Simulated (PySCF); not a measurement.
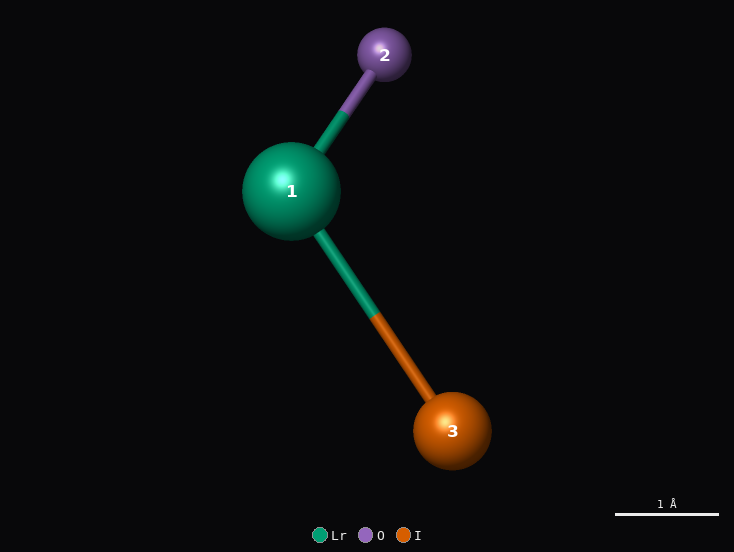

Orthographic view with a scale bar. Charge 0, singlet. Computed geometry: PBE0/RSC97/def2-SVP with core potentials optimisation.

Give an XYZ file in the frame of the picture: x to the right, y up, z towards the viewer, origin at the mean of the atomic positions.

```xyz
3
LrIO
Lr  -0.82   0.33   0.28
O    0.08   1.66  -0.59
I    0.74  -2.00   0.31
```

The search tried a few shapes and spins; others may lie lower.

Time and hardware: the calculation behind this (3 atoms in its input) needed 71 s on 4 threads (processor not recorded).
